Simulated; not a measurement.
# Band structures of ZrSeS and HfSeS

ZrSeS and HfSeS in single layers of one structure, both calculated with the PBE functional. They differ in one element alone, Zr and Hf, which stand in one column of the periodic table. Each panel has its zero at its own valence-band top.

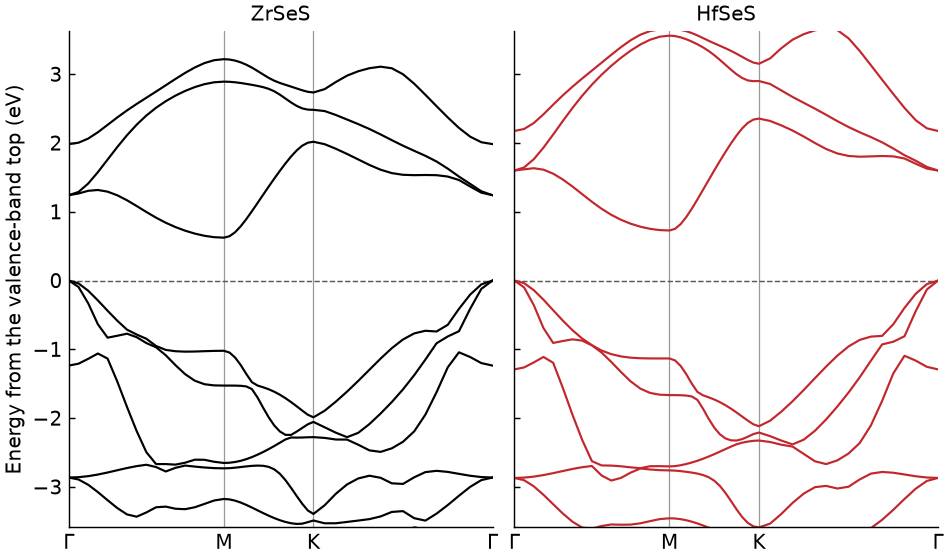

```
compound  a (Å)  gap on the path (eV)      kind  valence top  conduction bottom
   ZrSeS   3.70                  0.62  indirect            Γ                  M
   HfSeS   3.67                  0.73  indirect            Γ                  M
```

From ZrSeS to HfSeS the gap rises, from 0.62 to 0.73 eV. Both gaps are indirect on this path. Spin–orbit coupling is left out, which matters most for the heaviest of them.

Wall times of the underlying runs (SCF, bands and DOS, PBE-D3(BJ), 3 atoms, cutoff 420 eV), on shared hosts:

| formula | k-mesh | hardware | wall time |
| --- | --- | --- | --- |
| ZrSeS | 12×12×1 | 2 threads of AMD EPYC 7R13 (Zen 3) | 7.3 s |
| HfSeS | 18×18×1 | 2 threads of Intel Xeon Platinum 8375C at 2.90GHz (Ice Lake) | 17 s |
